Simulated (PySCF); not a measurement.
# Os⁺: atomic calculation

System: Os⁺, configuration 1s2 2s2 2p6 3s2 3p6 3d10 4s2 4p6 4d10 4f14 5s2 5p6 5d6 6s1, multiplicity 6.
Method: unrestricted PBE, aug-cc-pVQZ-PP with ECP60, scalar-relativistic core potential (PySCF).

Key numbers:

| quantity | value |
| --- | --- |
| outcome | converged |
| total energy (valence electrons, under a core potential) | −90.513550 hartree |
| ⟨S²⟩ | 8.751 |
| ⟨L²⟩ | 6.01 |
| SCF iterations | 6 |
| hardware | 1 CPU thread, shared host |
| CPU time | 3.1 s (integrals apart) |

The input:
```python
from pyscf import gto, scf, dft, mp, cc
import basis_set_exchange as bse
txt = bse.get_basis("aug-cc-pVQZ-PP", elements=["Os"], fmt="nwchem", header=False)
cut = txt.index("\nECP")
mol = gto.M(atom="Os 0 0 0", charge=1, spin=5, symmetry="D2h",
            basis=gto.basis.parse(txt[:cut]),
            ecp={"Os": gto.basis.parse_ecp(txt[cut:])})
mf = dft.UKS(mol, xc="PBE")
mf.irrep_nelec = {'Ag': (4, 1), 'B1g': (1, 1), 'B2g': (1, 0), 'B3g': (1, 0), 'B1u': (1, 1), 'B2u': (1, 1), 'B3u': (1, 1)}
mf.kernel()
```

The script is an equivalent of what the driver set up; the driver started from orbitals of its own, so the log can be shorter than this script's would be, and it computed the properties (radii, ⟨L²⟩, response) afterwards. It held the occupations shell by shell, which the script's counts by irreducible representation don't always enforce.

Launched within a batch (the task file carries these settings):
```bash
OMP_NUM_THREADS=1 python <driver script> TASK.json OUT
```

The program's output (extracts):
```
damping factor = 0
level_shift factor = 0
DIIS = <class 'pyscf.scf.diis.CDIIS'>
diis_start_cycle = 1
diis_space = 10
diis_damp = 0
SCF conv_tol = 1e-09
SCF conv_tol_grad = None
number electrons alpha = 10  beta = 5
XC functionals = PBE
    J. P. Perdew, K. Burke, and M. Ernzerhof.,  Phys. Rev. Lett. 77, 3865 (1996)
    J. P. Perdew, K. Burke, and M. Ernzerhof.,  Phys. Rev. Lett. 78, 1396 (1997)
    J. P. Perdew, K. Burke, and M. Ernzerhof.,  Phys. Rev. Lett. 77, 3865 (1996)
    J. P. Perdew, K. Burke, and M. Ernzerhof.,  Phys. Rev. Lett. 78, 1396 (1997)
cycle= 1 E= -90.5133489133461  delta_E= -0.00954  |g|= 0.025  |ddm|= 0.123
cycle= 2 E= -90.5134796040428  delta_E= -0.000131  |g|= 0.0141  |ddm|= 0.026
cycle= 3 E= -90.513544790882  delta_E= -6.52e-05  |g|= 0.00406  |ddm|= 0.0113
cycle= 4 E= -90.5135500009903  delta_E= -5.21e-06  |g|= 0.000199  |ddm|= 0.00254
cycle= 5 E= -90.5135500167895  delta_E= -1.58e-08  |g|= 3.3e-05  |ddm|= 0.000177
cycle= 6 E= -90.5135500173028  delta_E= -5.13e-10  |g|= 9.08e-07  |ddm|= 2.9e-05
converged SCF energy = -90.5135500173028  <S^2> = 8.7511169  2S+1 = 6.0003723
```

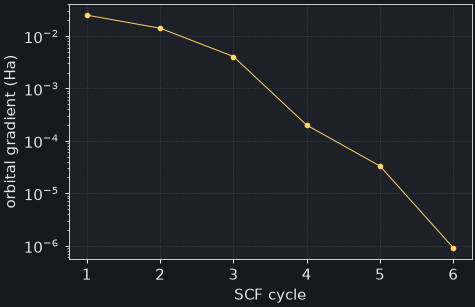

Figure 1. Convergence: orbital gradient against the SCF cycle. The residual falls at every step. It goes from 0.025 to 9.1×10⁻⁷ in 6 steps.

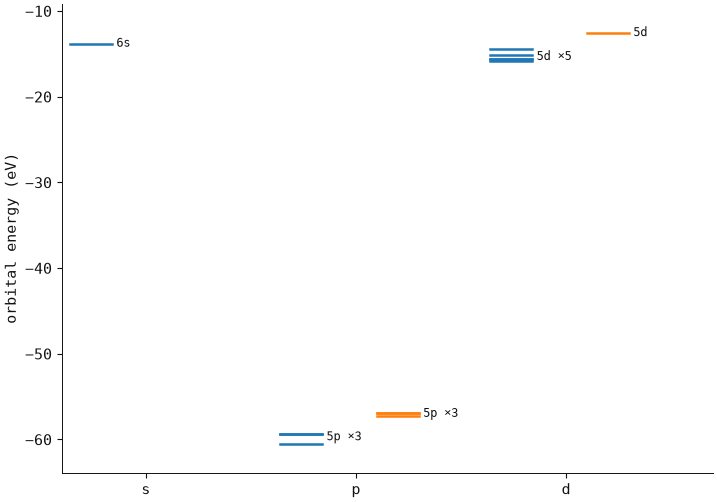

Figure 2. Orbital energies of the mean field, from the top down to −60.5 eV, by angular momentum, α spin at the left of each column and β at the right; ×n counts the orbitals under one label. The highest filled orbital is 5d β at −12.5 eV, the lowest empty one d β at −12.2 eV.
